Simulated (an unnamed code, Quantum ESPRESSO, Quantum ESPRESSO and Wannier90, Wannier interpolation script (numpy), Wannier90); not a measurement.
## 1T CrI2 monolayer: anomalous Hall and Nernst conductivities from Wannier functions

Wanted: a Wannier model of 1T CrI2 monolayer with spin–orbit coupling, checked against the run, and its Hall response.

Main program and level: Quantum ESPRESSO and Wannier90; PBE with U = 3.5 eV on Cr, plane waves, spinors with spin–orbit coupling; Wannier interpolation.

## 1. Set-up

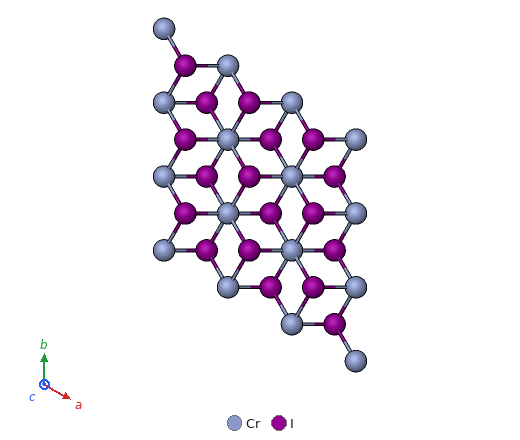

The starting structure, seen from above (chromium light blue, iodine purple). 3×3×1 cells are drawn. Some periodic images of atoms are drawn too.

The cell holds 3 atoms: 1 Cr and 2 I. Its edges and angles: a = 3.814 Å, b = 3.814 Å, c = 16.210 Å, α = 90.0°, β = 90.0°, γ = 120.0°. own sheet built from covalent radii, 13 A of vacuum; start for a relaxation. Vacuum lies along c.

 

## 2. Coarse relaxation

The built sheet is only a guess, so atoms and in-plane cell are relaxed first, cheaply: no spin–orbit coupling and a coarse mesh. The height of the cell is held.

File input.yaml:

```yaml
crystal:
  lattice:
    - [3.81416, 0.0, 0.0]
    - [-1.90708, 3.303159, 0.0]
    - [0.0, 0.0, 16.21]
  atoms:
    - { symbol: Cr, position: [0.0, 0.0, 0.5], spin: 3.0 }
    - { symbol: I, position: [0.33333333, 0.66666667, 0.5989564] }
    - { symbol: I, position: [0.66666667, 0.33333333, 0.4010436] }
magnetization:
  spin_polarized: true
kpoints:
  mp_grid: { grid: [5, 5, 1] }
scf:
  occupations: { method: fermi_dirac, width: 0.05 }
  max_iter: 100
hamiltonian:
  xc: pbe
  hubbard: { sites: [{ species: Cr, l: d, u_eff: 3.5 }] }
relax:
  adjacent_minimum: "off"
  f_tol: 0.05
  max_steps: 40
  cell: { fix: [c, alpha, beta] }
```

Launch:

```sh
$ dft run input.yaml --threads 4 --pin off --max-ram 10240MiB --backend cpu --events-out ev --progress --plain --runs-dir out
```

Numbers of over 12 decimals in the logs are rounded to 6 here.

The log of the run:

```text
Cr: projections on atomic orbitals take those of the free atom [Ne] 3s2 3p6 3d5 4s1, of charge +0.00 (hamiltonian.pseudopotentials.projection_atoms); the dataset's partial waves leave at most 7.0e-7 of an orbital's norm unspanned inside its sphere
[...]
F+E_penalty+E_count = -18403.14288227 eV   max|allowed force component| = 4.501e-3 eV/Å   (the final SCF, on the basis selected at the relaxed cell)
  cell:  # Å, volume = 242.7997 Å³
    - [4.158793, 0, 0]
    - [-2.079396, 3.601620, 0]
    - [0, 0, 16.21]
  atoms:
    - { symbol: Cr, position: [0, 0, 0.500000] }
    - { symbol: I, position: [0.333333, 0.666667, 0.601440] }
    - { symbol: I, position: [0.666667, 0.333333, 0.398560] }
[key lines of the parts left out:]
SCF converged after 10 iterations
Magnetization: 4.0000 μB (26.0000 up, 22.0000 down)
Free energy (F): -18403.142882 eV
Fermi energy:    -0.034164 eV
P = ⅓ Tr σ = 0.0214 GPa (0.214 kbar)
```

Wall time 9.9 s (4 threads of Arm Neoverse V2, shared host); peak memory 0.63 GiB; 34 s of CPU time.

The steps of the relaxation:

```csv
step,energy less that of the first step (eV),largest force component (eV/Å),pressure (GPa),volume (Å³)
1,0.0000,1.2043,3.97,204.23
2,-0.3813,0.2366,0.52,218.26
3,-0.4853,0.0048,0.10,237.69
4,-0.4869,0.0082,0.02,240.62
5*,-0.4951,0.0085,0.09,240.62
6,-0.4960,0.0045,0.02,242.80
7*,-0.4961,0.0045,0.02,242.80
```

Relaxation steps marked * repeat the geometry before them on a plane-wave basis chosen anew for their cell, so energy and pressure can jump there.

Forces are held to the 12 operations that the run works with; a distortion that breaks them can't arise in this run.

```csv
cell as run,before,after,change
a (Å),3.814,4.159,+9.0 %
b (Å),3.814,4.159,+9.0 %
```

The atoms that moved most (Å, along periodic axes as changes of fractional coordinates times the final cell, across vacuum about the mean position):

```csv
atom,dx,dy,dz,length
I2,0.000,0.000,0.040,0.040
I3,0.000,0.000,-0.040,0.040
```

Final coordinates:

```xyz
3
Lattice="4.1588 0.0000 0.0000 -2.0794 3.6016 0.0000 0.0000 0.0000 16.2100" Properties=species:S:1:pos:R:3
Cr    0.0000    0.0000    8.1050
I     0.0000    2.4011    9.7493
I     2.0794    1.2005    6.4607
```

## 3. Relaxation

A finer mesh and a tighter force limit finish the relaxation; a new start also renews the basis for the changed cell.

input.yaml, the sections that differ from step 2:

```yaml
crystal:
  lattice:
    - [4.1587925121, 0.0, 0.0]
    - [-2.0793962561, 3.6016199646, 0.0]
    - [0.0, 0.0, 16.21]
  atoms:
    - { symbol: Cr, position: [0.0, 0.0, 0.5], spin: 3.0 }
    - { symbol: I, position: [0.3333333333, 0.6666666667, 0.6014396084] }
    - { symbol: I, position: [0.6666666667, 0.3333333333, 0.3985603916] }
kpoints:
  mp_grid: { grid: [7, 7, 1] }
relax:
  adjacent_minimum: "off"
  f_tol: 0.01
  max_steps: 60
  cell: { fix: [c, alpha, beta] }
# magnetization, scf, hamiltonian: as in step 2
```

The log of the run:

```text
[...]
Crystal: 3 atoms, lattice volume = 242.800 Å³
Basis set: ecut = 420 eV, 4681 PW (Γ), exchange–correlation on 60×60×240 points (8 copies of the dense FFT grid, shifted against one another)
Bands: 31, of which v1, the nominal top of the filled ones, is band 24 counted from 1 (23 counted from 0)
Symmetry: 12 space group operations
[...]
Occupation matrices written to <dir>
--- Relaxed structure (2 steps of the walk, 2 accepted, 1 SCFs on fresh bases) ---
[...]
cell:  # Å, volume = 243.0946 Å³
    - [4.161318, 2.8884891488418797e-11, 0]
    - [-2.080659, 3.603807, 0]
    - [0, 0, 16.21]
  atoms:
    - { symbol: Cr, position: [0, 0, 0.5] }
    - { symbol: I, position: [0.333333, 0.666667, 0.601597] }
    - { symbol: I, position: [0.666667, 0.333333, 0.398403] }
[key lines of the parts left out:]
SCF converged after 8 iterations
Magnetization: 4.0000 μB (26.0000 up, 22.0000 down)
Free energy (F): -18403.126379 eV
Fermi energy:    -0.073293 eV
P = ⅓ Tr σ = 0.0029 GPa (0.029 kbar)
```

Wall time 6.5 s (4 threads); peak memory 0.68 GiB.

Little changed from the start: no atom moved by 0.005 Å and no cell edge by 0.1 %.

The relaxations use PAW potentials, the runs below norm-conserving ones.

## 4. Self-consistent run

Without spin–orbit coupling the anomalous Hall conductivity of a collinear magnet vanishes, so the run uses two-component states. It also sets the energy scale for the windows of the Wannier step. With the coupling on, the direction of the moments lowers the symmetry and decides which components may be finite.

Starting order: parallel moments, majority spin along (0.00, 0.00, 1.00).

File scf.in:

```
&control
  calculation = 'scf', prefix = 'w', outdir = './tmp', pseudo_dir = './pseudo'
/
&system
  ibrav = 0, nat = 3, ntyp = 2
  ecutwfc = 80
  occupations = 'smearing', smearing = 'fd', degauss = 0.003675
  nbnd = 39
  noncolin = .true., lspinorb = .true.
  starting_magnetization(1) = 0.321, angle1(1) = 0.0000, angle2(1) = 0.0000
/
&electrons
  conv_thr = 1e-09, mixing_beta = 0.4, mixing_mode = 'plain', electron_maxstep = 100
/
CELL_PARAMETERS angstrom
 4.16131751 0.00000000 -0.00000000
 -2.08065875 3.60380667 0.00000000
 -0.00000000 0.00000000 16.21000000
ATOMIC_SPECIES
 Cr 1.0 Cr.upf
 I 1.0 I.upf
ATOMIC_POSITIONS crystal
 Cr -0.00000000 0.00000000 0.50000000
 I 0.33333333 0.66666667 0.60159733
 I 0.66666667 0.33333333 0.39840267
K_POINTS automatic
 6 6 1 0 0 0
HUBBARD ortho-atomic
 U Cr-3d 3.5
```

Launch:

```sh
$ OMP_NUM_THREADS=1 mpirun -n 4 pw.x -nk 4 -in scf.in > scf.out
```

The log of the run:

```text
[excerpt: banner, timings and solver notes left out]
Program PWSCF v.7.5 starts
     bravais-lattice index     =            0
     lattice parameter (alat)  =       7.8638  a.u.
     unit-cell volume          =    1640.4838 (a.u.)^3
     number of atoms/cell      =            3
     number of atomic types    =            2
     number of electrons       =        28.00
     number of Kohn-Sham states=           39
     kinetic-energy cutoff     =      80.0000  Ry
     charge density cutoff     =     320.0000  Ry
     scf convergence threshold =      1.0E-09
     mixing beta               =       0.4000
     number of iterations used =            8  plain     mixing
     Exchange-correlation= PBE
                           (   1   4   3   4   0   0   0)
     Noncollinear calculation with spin-orbit
     Hubbard projectors: ortho-atomic
     Hubbard parameters of DFT+U (Dudarev formulation) in eV:
     U(Cr-3d) =  3.5000
     Internal variables: lda_plus_u =T, lda_plus_u_kind = 0
     Internal variables: orbital_resolved =F, hub_pot_fix =F, apply_U = F
     celldm(1)=   7.863750  celldm(2)=   0.000000  celldm(3)=   0.000000
     celldm(4)=   0.000000  celldm(5)=   0.000000  celldm(6)=   0.000000
     crystal axes: (cart. coord. in units of alat)
               a(1) = (   1.000000   0.000000  -0.000000 )
               a(2) = (  -0.500000   0.866025   0.000000 )
               a(3) = (  -0.000000   0.000000   3.895401 )
     reciprocal axes: (cart. coord. in units 2 pi/alat)
               b(1) = (  1.000000  0.577350  0.000000 )
               b(2) = ( -0.000000  1.154701 -0.000000 )
               b(3) = (  0.000000  0.000000  0.256713 )
     PseudoPot. # 1 for Cr read from file:
     ./pseudo/Cr.upf
     Pseudo is Norm-conserving + core correction, Zval = 14.0
     Generated using ONCVPSP code by D. R. Hamann
     PseudoPot. # 2 for I  read from file:
     ./pseudo/I.upf
     Pseudo is Norm-conserving + core correction, Zval =  7.0
     Generated using ONCVPSP code by D. R. Hamann
     atomic species   valence    mass     pseudopotential
     Cr               14.00     1.00000     Cr( 1.00)
     I                 7.00     1.00000     I ( 1.00)
     12 Sym. Ops., with inversion, found
   Cartesian axes
     site n.     atom                  positions (alat units)
         1        Cr     tau(   1) = (  -0.0000000   0.0000000   1.9477005  )
[... cut ...]
    -2.5248  -2.5177  -2.1411  -1.2652  -0.4513   3.1221   3.1432   3.2656
     3.3870   3.4663   3.7529   4.2714   4.3256   4.5073   4.5347
          k = 0.1667 0.4811 0.0000 ( 19845 PWs)   bands (ev):
   -73.3610 -69.2543 -45.1971 -44.8760 -44.4669 -40.9171 -40.6088 -40.2941
   -13.2841 -13.2311 -13.1119 -13.1094  -5.6098  -5.0790  -5.0056  -4.7176
    -4.5019  -4.2219  -3.9571  -3.6249  -3.4767  -3.3580  -3.2288  -3.0863
    -2.9788  -2.8174  -2.5114  -1.2683  -0.3547   2.8546   2.9721   3.1943
     3.4602   3.7380   3.8334   4.0990   4.4267   4.8490   4.9522
          k = 0.3333 0.5774 0.0000 ( 19833 PWs)   bands (ev):
   -73.3609 -69.2544 -45.1973 -44.8759 -44.4672 -40.9173 -40.6087 -40.2943
   -13.1492 -13.1341 -13.1330 -13.0795  -5.2868  -5.2759  -5.0077  -4.7760
    -4.7167  -4.1789  -4.1256  -3.8332  -3.7846  -3.5815  -3.3282  -3.2401
    -2.8812  -2.7956  -2.7440  -1.3681  -0.4484   3.0605   3.2423   3.4385
     3.4567   3.6090   3.6528   4.3215   4.8564   4.8819   5.4137
     the Fermi energy is    -0.5709 ev
!    total energy              =    -229.76124355 Ry
     estimated scf accuracy    <          1.5E-10 Ry
     smearing contrib. (-TS)   =      -0.00041243 Ry
     internal energy E=F+TS    =    -229.76083112 Ry
     The total energy is F=E-TS. E is the sum of the following terms:
     one-electron contribution =    -615.18520709 Ry
     hartree contribution      =     309.06796622 Ry
     xc contribution           =     -42.51099611 Ry
     ewald contribution        =     118.79904620 Ry
     Hubbard energy            =       0.06835965 Ry
     total magnetization       =     0.00    -0.00     4.01 Bohr mag/cell
     absolute magnetization    =     4.58 Bohr mag/cell
     convergence has been achieved in  17 iterations
     XML data file, charge density, pseudopotentials, collected wavefunctions
     Called by init_run:
     Called by electrons:
     Called by c_bands:
     Called by *egterg:
     Called by h_psi:
     General routines
     Parallel routines
     Hubbard U routines
=------------------------------------------------------------------------------=
   JOB DONE.
=------------------------------------------------------------------------------=
Note: The following floating-point exceptions are signalling: IEEE_UNDERFLOW_FLAG
Note: The following floating-point exceptions are signalling: IEEE_UNDERFLOW_FLAG
Note: The following floating-point exceptions are signalling: IEEE_UNDERFLOW_FLAG
Note: The following floating-point exceptions are signalling: IEEE_UNDERFLOW_FLAG
Note: The following floating-point exceptions are signalling: IEEE_UNDERFLOW_FLAG
Note: The following floating-point exceptions are signalling: IEEE_UNDERFLOW_FLAG
Note: The following floating-point exceptions are signalling: IEEE_UNDERFLOW_FLAG
```

This step gave:

| Property | Result |
| --- | --- |
| Fermi energy | -0.5709 eV |
| magnetization | 0, 0, 4.01 μB |
| absolute magnetization | 4.58 μB |

Spin moment in the sphere by atom:

```csv
atom,x (μB),y (μB),z (μB),size
Cr1,0.00,0.00,3.93,3.93
I2,0.00,0.00,-0.11,0.11
I3,0.00,0.00,-0.11,0.11
```

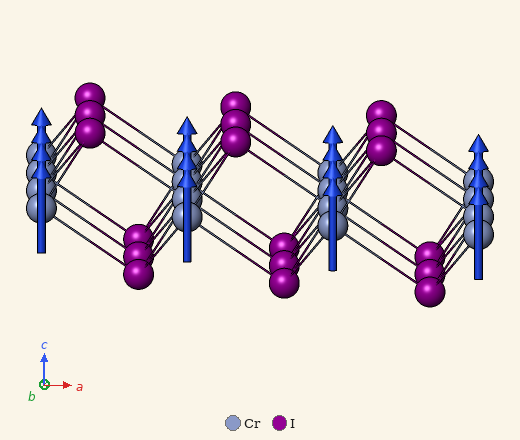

Spin moment in the sphere as arrows, the longest 3.93 μB. 3×3×1 cells are drawn. Some periodic images of atoms are drawn too.

The run ends ferromagnetic, in the typed pattern.

## 5. Reference path

A path that lies mostly off the mesh serves as the test of the interpolation.

File bands.in:

```
&control
  calculation = 'bands', prefix = 'w', outdir = './tmp', pseudo_dir = './pseudo', verbosity = 'low'
/
&system
  ibrav = 0, nat = 3, ntyp = 2
  ecutwfc = 80
  occupations = 'smearing', smearing = 'fd', degauss = 0.003675
  nbnd = 39
  noncolin = .true., lspinorb = .true.
  starting_magnetization(1) = 0.321, angle1(1) = 0.0000, angle2(1) = 0.0000
/
&electrons
  conv_thr = 1e-09, mixing_beta = 0.4, mixing_mode = 'plain', electron_maxstep = 100, diago_full_acc = .true.
/
CELL_PARAMETERS angstrom
 4.16131751 0.00000000 -0.00000000
 -2.08065875 3.60380667 0.00000000
 -0.00000000 0.00000000 16.21000000
ATOMIC_SPECIES
 Cr 1.0 Cr.upf
 I 1.0 I.upf
ATOMIC_POSITIONS crystal
 Cr -0.00000000 0.00000000 0.50000000
 I 0.33333333 0.66666667 0.60159733
 I 0.66666667 0.33333333 0.39840267
K_POINTS crystal_b
4
 0.00000000 0.00000000 0.00000000 10
 0.50000000 -0.00000000 -0.00000000 10
 0.33333333 0.33333333 0.00000000 10
 0.00000000 0.00000000 0.00000000 10
HUBBARD ortho-atomic
 U Cr-3d 3.5
```

Launch:

```sh
$ OMP_NUM_THREADS=1 mpirun -n 4 pw.x -nk 4 -in bands.in > bands.out
```

The log of the run:

```text
[excerpt: banner, timings and solver notes left out]
[banner, memory and clock lines left out]
     bravais-lattice index     =            0
     lattice parameter (alat)  =       7.8638  a.u.
     unit-cell volume          =    1640.4838 (a.u.)^3
     number of atoms/cell      =            3
     number of atomic types    =            2
     number of electrons       =        28.00
     number of Kohn-Sham states=           39
     kinetic-energy cutoff     =      80.0000  Ry
     charge density cutoff     =     320.0000  Ry
     Exchange-correlation= PBE
[...]
3.1533   3.1992   3.2717   3.4491   3.5906   3.8388   4.1282
          k = 0.0000 0.0000 0.0000 ( 19863 PWs)   bands (ev):
   -73.3611 -69.2544 -45.1955 -44.8764 -44.4651 -40.9150 -40.6094 -40.2917
   -13.9031 -13.8681 -13.3904 -13.2961  -5.5450  -4.8507  -4.6267  -4.1763
    -3.8006  -3.3244  -3.2845  -3.0583  -3.0461  -2.8291  -2.3017  -2.0140
    -1.9995  -1.6567  -1.5951  -0.4287  -0.3118   2.3756   2.7773   3.0878
     3.1013   3.1255   3.1834   3.5455   3.5797   3.6457   4.0990
     XML data file, pseudopotentials, collected wavefunctions
     Hubbard U routines
     Hubbard U routines
```

## 6. Non-self-consistent run

This interface needs every point of a uniform mesh, without symmetry, and many empty states for the outer window.

File nscf.in:

```
&control
  calculation = 'nscf', prefix = 'w', outdir = './tmp', pseudo_dir = './pseudo', verbosity = 'low'
/
&system
  ibrav = 0, nat = 3, ntyp = 2
  ecutwfc = 80
  occupations = 'smearing', smearing = 'fd', degauss = 0.003675
  nbnd = 102
  noncolin = .true., lspinorb = .true.
  starting_magnetization(1) = 0.321, angle1(1) = 0.0000, angle2(1) = 0.0000
  nosym = .true., noinv = .true.
/
&electrons
  conv_thr = 1e-09, mixing_beta = 0.4, mixing_mode = 'plain', electron_maxstep = 100, diago_full_acc = .true.
/
CELL_PARAMETERS angstrom
 4.16131751 0.00000000 -0.00000000
 -2.08065875 3.60380667 0.00000000
 -0.00000000 0.00000000 16.21000000
ATOMIC_SPECIES
 Cr 1.0 Cr.upf
 I 1.0 I.upf
ATOMIC_POSITIONS crystal
 Cr -0.00000000 0.00000000 0.50000000
 I 0.33333333 0.66666667 0.60159733
 I 0.66666667 0.33333333 0.39840267
K_POINTS crystal
16
 0.0000000000 0.0000000000 0.0000000000 0.06250000
 0.0000000000 0.2500000000 0.0000000000 0.06250000
 0.0000000000 0.5000000000 0.0000000000 0.06250000
 ... (the rest of the uniform mesh)
HUBBARD ortho-atomic
 U Cr-3d 3.5
```

Launch:

```sh
$ OMP_NUM_THREADS=1 mpirun -n 4 pw.x -nk 4 -in nscf.in > nscf.out
```

The log of the run:

```text
[excerpt: banner, timings and solver notes left out]
[banner, memory and clock lines left out]
     bravais-lattice index     =            0
     lattice parameter (alat)  =       7.8638  a.u.
     unit-cell volume          =    1640.4838 (a.u.)^3
     number of atoms/cell      =            3
     number of atomic types    =            2
     number of electrons       =        28.00
     number of Kohn-Sham states=          102
     kinetic-energy cutoff     =      80.0000  Ry
     charge density cutoff     =     320.0000  Ry
[...]
10.0918  10.1738  10.5216  10.5535  10.5654  10.6938  10.7429  10.9270
    12.0183  12.1341  12.3531  12.4317  12.4791  12.5371  12.8497  12.8542
    13.1662  13.3161  13.4012  13.4613  13.6213  13.8494  13.8668  14.0235
    14.1660  14.1728  14.2719  14.3495  15.0145  15.0320  15.0957  15.3365
    15.8258  15.9925  16.1496  16.2370  17.3935  17.4636
     the Fermi energy is    -0.5078 ev
     (compare with:    -0.5709 eV, computed in scf)
     XML data file, pseudopotentials, collected wavefunctions
     Hubbard U routines
     Hubbard U routines
```

Hardware: 4 MPI ranks.

## 7. Overlaps, projections and spin matrices

Overlaps between neighbouring points give spreads and the position operator; the spin matrices serve the spin current.

File pw2wan.in:

```
&inputpp
  outdir = './tmp', prefix = 'w', seedname = 'w'
  write_mmn = .true., write_amn = .true., write_spn = .true., spn_formatted = .true.
/
```

Launch:

```sh
$ OMP_NUM_THREADS=1 mpirun -n 4 pw2wannier90.x -in pw2wan.in > pw2wannier90.out
```

The log of the run:

```text
[excerpt: banner, timings and solver notes left out]
[banner, memory and clock lines left out]
     Reading nscf_save data
     ./tmp/w.save/
     IMPORTANT: XC functional enforced from input :
     Exchange-correlation= PBE
                           (   1   4   3   4   0   0   0)
     Any further DFT definition will be discarded
     Please, verify this is what you really want
     Reading collected, re-writing distributed wavefunctions
      Spin CASE ( non-collinear )
  Wannier mode is: standalone
  -----------------
  *** Reading nnkp
  -----------------
[...]
-0.000000    0.000000    1.947700  2  1  1    1.000000
[... cut ...]
  *** Compute  A projections
  Number of local k points =       16
  AMN calculated
  ---------------
  *** Compute  M
  ---------------
  Number of local k points =       16
  MMN calculated
  ------------------
  *** Compute  Spin
  ------------------
  Number of local k points =       16
  SPIN calculated
  *** Orbital terms are not computed
  *** SHC terms are not computed
  ----------------
  *** Write bands
  ----------------
  *** Plot info is not printed
  *** Parity info is not printed
  ------------
  *** Stop pp
  ------------
     Internal routines:
     Internal routines:
```

(Continued in part 2 of 3.)

[Logs and program files are shortened in this print: banners, set-up blocks, solver, clock and traceback lines can be left out without a mark of their own.]

[Logs are printed without paths, hosts, clocks, repeated set-up lines and the standing remarks that a program may print on its own settings, such as how far it seeks lower states.]

[Hosts, paths, dates, database ids (printed as entryN), source tags and the programs' standing remarks are cut or masked in the printed files.]

[Where a cell is said to come from a database of computed structures, the database is the Materials Project.]

[Lattice constants of own cells that a recipe calls measured were typed without a cited source.]
